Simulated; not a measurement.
Si2H6: several calculations on one system

### Relaxation

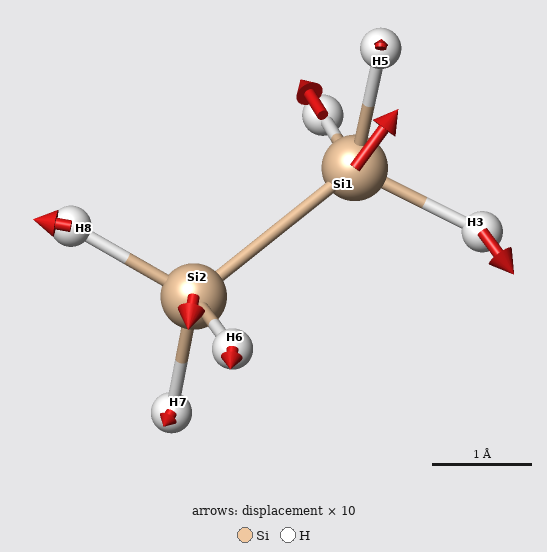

A relaxation of Si₂H₆. The starting structure is drawn; red arrows show the displacements, 10 times their true length. The two geometries are superimposed by the best rigid fit.

The picture is a ball-and-stick view, seen from a free direction.

The run was meant to prepare an end point of a later path (torsion) calculation, from a guessed geometry; whether the relaxed structure still is that end point isn't judged here.

All numbers below come from an electronic-structure code, RKS B3LYP/def2-SVP. Settings: no spin polarisation; force threshold 0.015 eV/Å; at most 40 steps.

What did the optimiser do to the structure, and how much energy did it gain?

Over 3 geometry steps the energy falls by 14.5 kJ/mol. Largest force component: 1.6 eV/Å at the start, 0.0051 eV/Å at the end. A Si atom moves most after the best rigid fit: 0.075 Å. Largest moves by element: Si 0.075 Å, H 0.060 Å. Some distances before and after: Si–Si 2.258 → 2.357 Å, H–Si 1.540 → 1.493 Å, H–Si 1.449 → 1.493 Å, H–Si 1.502 → 1.493 Å. Among the angles between lasting bonds that change: Si–Si–H 115.1° → 110.4°, H–Si–H 104.9° → 108.6°, H–Si–H 105.9° → 108.6°.

### Relaxation

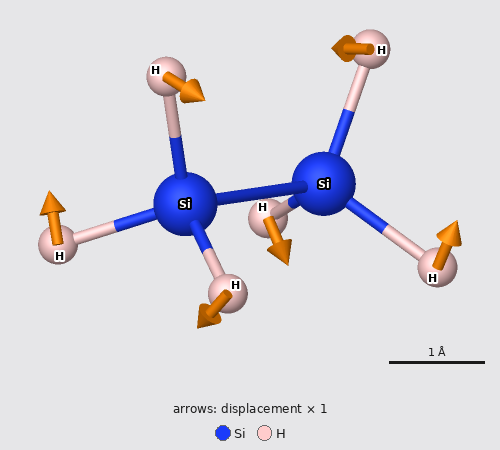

This is a relaxation of Si$_{2}$H$_{6}$. The starting structure is drawn; orange arrows show the displacements, at their true length. The two geometries are superimposed by the best rigid fit.

The picture is a ball-and-stick view, seen from a free direction.

The run was meant to prepare an end point of a later path (torsion) calculation, from a guessed geometry; whether the relaxed structure still is that end point isn't judged here.

Computed with RKS B3LYP/def2-SVP. (no spin polarisation; force threshold 0.015 eV/Å; at most 40 steps)

Q: What happened in the run?

A: The energy falls by 4.51 kcal/mol in 14 accepted moves (16 points after the start). Largest force component: 1.6 eV/Å at the start, 0.0096 eV/Å at the end. The line search rejected the trial steps at points 7, 10 of the run, counted from 0. The forces were under the threshold at step 4 (counted from 0), but the run went on from there. The atom that moves furthest after the best rigid fit is an H atom (0.60 Å). Largest moves by element: H 0.60 Å, Si 0.08 Å. Among the contacts that change: Si–Si 2.258 → 2.357 Å, H–Si 1.540 → 1.494 Å, H–Si 1.449 → 1.494 Å, H–Si 1.502 → 1.494 Å. Among the angles between lasting bonds that change: Si–Si–H 115.1° → 110.3°, H–Si–H 104.9° → 108.7°, H–Si–H 105.9° → 108.7°. Among other motions, groups turn about Si–Si by about 50°.

### Path

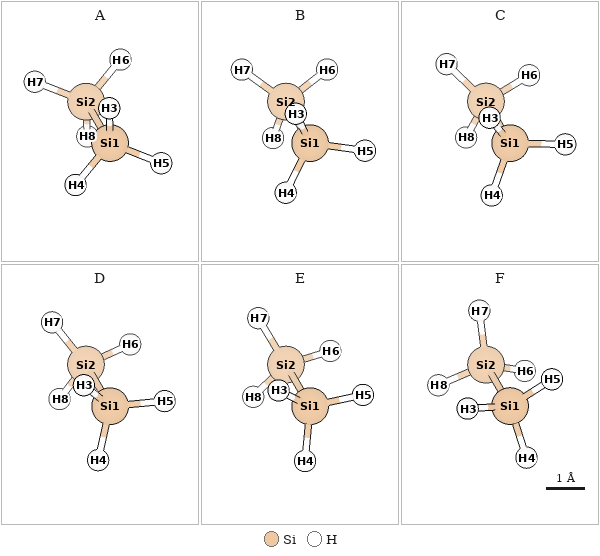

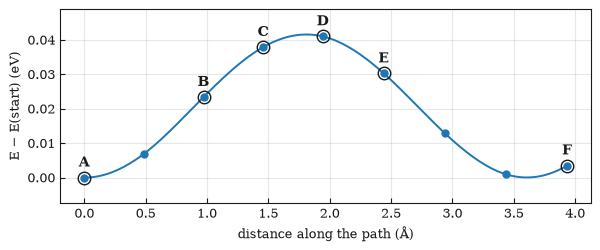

A nudged-elastic-band calculation for Si2H6. Images are numbered from 0 (start) to 8 (end). Frames A to F are images 0, 2, 3, 4, 5, 8. The picture is a ball-and-stick view, seen from a free direction.

Theory: RKS B3LYP/def2-SVP.

The input:
```yaml
crystal:
  periodic: [false, false, false]
  atoms:
    - { symbol: Si, position_ang: [-0.342743, 0.493687, -1.013144] }
    - { symbol: Si, position_ang: [0.365856, -0.508609, 0.998854] }
    - { symbol: H, position_ang: [0.834913, 0.957557, -1.80542] }
    - { symbol: H, position_ang: [-1.115995, -0.48375, -1.835561] }
    - { symbol: H, position_ang: [-1.216094, 1.669822, -0.724014] }
    - { symbol: H, position_ang: [1.14707, 0.467419, 1.815392] }
    - { symbol: H, position_ang: [1.231459, -1.690952, 0.711863] }
    - { symbol: H, position_ang: [-0.812367, -0.962174, 1.796229] }
basis:
  gaussian: { orbitals: def2-SVP }
hamiltonian:
  xc: b3lyp
neb:
  order_check: false
  images: 7
  f_tol: 0.05
  max_iterations: 60
  initial_path: idpp
  final_atoms:
    - { symbol: Si, position_ang: [-0.34278273, 0.4943514, -1.01298022] }
    - { symbol: Si, position_ang: [0.36616901, -0.50877995, 0.99887886] }
    - { symbol: H, position_ang: [0.10125935, -0.32128989, -2.18271093] }
    - { symbol: H, position_ang: [-1.83239764, 0.59973669, -1.04155698] }
    - { symbol: H, position_ang: [0.23473217, 1.86594541, -1.14021402] }
    - { symbol: H, position_ang: [-0.29931803, 0.14571152, 2.16485866] }
    - { symbol: H, position_ang: [1.84532419, -0.37117021, 1.15413798] }
    - { symbol: H, position_ang: [0.01911268, -1.96150496, 1.00378564] }
```

Launched with:
```bash
dft run input.yaml --threads 1 --pin off --max-ram 2048MiB --backend cpu --events-out ev --progress --plain --runs-dir out
```

> What happens along the path, and what is the barrier?

The motion is a rotation about the Si1–Si2 bond by about 130°. No bond forms or breaks between the ends. Relative to the start the highest point is image 4 at +0.041 eV and the end lies at 0.003 eV, but the profile dips to 0.001 eV at image 7 on the way, so there is an intermediate minimum on the way. The band converged in 3 iterations. The largest component of the band force went from 1.1 to 0.039 eV/Å. The climbing image converged on the top of the path. Its vibrational analysis gives one imaginary mode (125i cm⁻¹), as a transition state must have.

The run took 24 s on 1 thread of Intel(R) Xeon(R) 6975P-C (Granite Rapids), on a shared host, peak memory 0.13 GiB.
